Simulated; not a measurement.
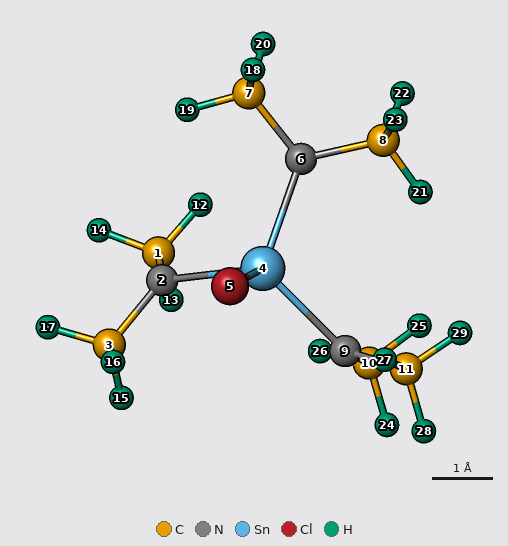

*The structure as given in the input (ball-and-stick view, seen at a tilt; atoms are numbered from 1 in the order of the input). Sticks mark near contacts.*

## Single-point calculation, with input and output: C₆H₁₈ClN₃Sn

System: C₆H₁₈ClN₃Sn, multiplicity 3.
Method: UKS LC-wPBE/6-311G**.

The geometry comes from this level: PBE0-D4/def2-TZVP.

## Input
```yaml
crystal:
  periodic: [false, false, false]
  atoms:
    - {symbol: C, position_ang: [-1.785322, 1.055309, 1.668372]}
    - {symbol: N, position_ang: [-0.420303, 0.630549, 1.860572]}
    - {symbol: C, position_ang: [-0.159303, 0.087077, 3.170236]}
    - {symbol: Sn, position_ang: [0.650277, 0.018705, 0.289212]}
    - {symbol: Cl, position_ang: [2.888941, 0.035695, 0.969673]}
    - {symbol: N, position_ang: [0.243327, 1.345750, -1.160671]}
    - {symbol: C, position_ang: [0.466181, 2.748607, -0.899629]}
    - {symbol: C, position_ang: [0.506277, 0.971940, -2.529510]}
    - {symbol: N, position_ang: [0.315408, -1.872790, -0.292844]}
    - {symbol: C, position_ang: [-1.043823, -2.255618, -0.585302]}
    - {symbol: C, position_ang: [1.300670, -2.612798, -1.039899]}
    - {symbol: H, position_ang: [-1.931615, 1.440249, 0.656366]}
    - {symbol: H, position_ang: [-2.515493, 0.246119, 1.833162]}
    - {symbol: H, position_ang: [-2.034131, 1.862551, 2.370849]}
    - {symbol: H, position_ang: [-0.765312, -0.804744, 3.395039]}
    - {symbol: H, position_ang: [0.893625, -0.183737, 3.274246]}
    - {symbol: H, position_ang: [-0.382151, 0.837836, 3.940131]}
    - {symbol: H, position_ang: [1.495632, 3.069864, -1.121001]}
    - {symbol: H, position_ang: [0.258934, 2.982574, 0.147352]}
    - {symbol: H, position_ang: [-0.208255, 3.357499, -1.516521]}
    - {symbol: H, position_ang: [0.331311, -0.096700, -2.677701]}
    - {symbol: H, position_ang: [-0.171302, 1.512162, -3.204048]}
    - {symbol: H, position_ang: [1.535594, 1.195315, -2.851167]}
    - {symbol: H, position_ang: [-1.192750, -3.320976, -0.363005]}
    - {symbol: H, position_ang: [-1.326666, -2.099526, -1.639276]}
    - {symbol: H, position_ang: [-1.749184, -1.695295, 0.035017]}
    - {symbol: H, position_ang: [2.309153, -2.295435, -0.767407]}
    - {symbol: H, position_ang: [1.219704, -3.683859, -0.810340]}
    - {symbol: H, position_ang: [1.190981, -2.504726, -2.131610]}
basis:
  gaussian: {orbitals: "6-311G**"}
magnetization: {spin_polarized: true, initial_magnetization: 2}
hamiltonian: {xc: {name: LC-wPBE}}
```

Hardware: 11 CPU threads, shared host.

Launch command:
```bash
dft run in.yaml --threads 11 --pin off --events-out ev --progress --plain --max-ram 110592MiB --backend cpu
```

## The program's output
```
Error: [file] can't be read: No such file or directory (os error 2)
```

## Outcome

```tsv
quantity	value
outcome	refused by the program
```

A setting was made wrong on purpose: basis. The program refused the input: “[file] can't be read: No such file or directory (os error 2)”

Cost: the run behind this (29 atoms in its input) lasted 0.05 s of wall time on 11 threads of AMD EPYC 7R13. The machine was shared, so the time is rough. The program was a development build.
